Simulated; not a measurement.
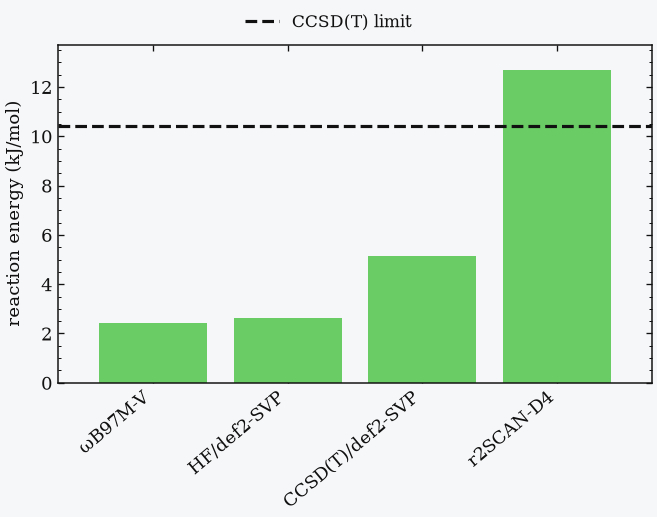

Electronic reaction energy of InPH₄O (O[PH][InH2]) + SiNH₅ (N[SiH3]) → SiPNH₆O (OPN[SiH3]) + InH₃ ([InH3]) (SMILES in brackets) at several levels (functionals in def2-TZVPP unless a basis is named), isolated molecules at PBE0-D4 triple-zeta geometries, minima by their frequencies, no zero-point or thermal terms. The line is frozen-core CCSD(T) at the basis limit (MP2 extrapolated from triple and quadruple zeta, plus CCSD(T) less MP2 in a smaller set). The distance of HF/def2-SVP and CCSD(T)/def2-SVP to the limit includes basis error. Core potentials past Kr.

**What range do the values span, the line included?**

From 2.4 kJ/mol (ωB97M-V) to 12.7 kJ/mol (r2SCAN-D4).

**Give the values.**

```
           level  kJ/mol  less CCSD(T) limit
         ωB97M-V     2.4                −8.0
     HF/def2-SVP     2.6                −7.8
CCSD(T)/def2-SVP     5.2                −5.3
       r2SCAN-D4    12.7                 2.3
   CCSD(T) limit    10.4                 0.0
```

Caveats: outer-core shells are correlated without core-valence functions, which makes the correlated values less sure; spin-orbit coupling is left out, and with In it can shift these values; one conformer of each flexible molecule.
